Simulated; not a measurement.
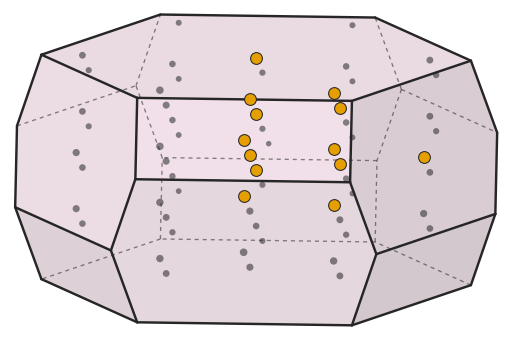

The Γ-centred 4×4×4 k-point mesh of a calculation on RaI2 (DFT PBE, scalar-relativistic, plane waves, PAW), folded into the first Brillouin zone of the 3-atom cell that was run; each point of the zone's surface is drawn once. One point of each star is marked in colour. Space group R-3m. The structure was generated and need not be a known form of this composition.

```
Ra I
1.0
     2.87640    1.66069    8.69643
    -2.87640    1.66069    8.69643
     0.00000   -3.32138    8.69643
Ra I
1 2
Direct
  0.00000 0.00000 0.00000
  0.25200 0.25200 0.25200
  0.74800 0.74800 0.74800
```

To how many irreducible points do the crystal's point group and time reversal reduce the mesh (magnetic order left aside)?

Answer. 13 of 64.

List one member of each star with its weight, in the reciprocal vectors of this cell.

Answer.
| k₁ | k₂ | k₃ | weight |
| --- | --- | --- | --- |
| 0 | 0 | 0 | 1 |
| 1/4 | 1/4 | 1/4 | 2 |
| 1/4 | 0 | 0 | 6 |
| 1/4 | 0 | 1/4 | 6 |
| 1/2 | 1/2 | 1/2 | 1 |
| 1/2 | 1/4 | 1/4 | 6 |
| 1/2 | 1/4 | 1/2 | 6 |
| 1/4 | −1/4 | 0 | 6 |
| 1/2 | 0 | 1/4 | 12 |
| 1/4 | −1/4 | 1/4 | 6 |
| 1/2 | 0 | 0 | 3 |
| 3/4 | 1/4 | 1/2 | 6 |
| 1/2 | 0 | 1/2 | 3 |

How fine is the mesh?

Answer. Spacing |bᵢ|/nᵢ = 0.321, 0.321, 0.321 1/Å (2π included).

Run time: the PBE single point behind this (3 atoms in its input) took 11 s on 2 threads of Intel Xeon Platinum 8375C (Ice Lake). The command was `dft run input.yaml --threads 2 --pin off --max-ram 3072MiB --backend cpu --events-out ev --progress --plain --runs-dir out`. The host was shared, and the program was a development build.
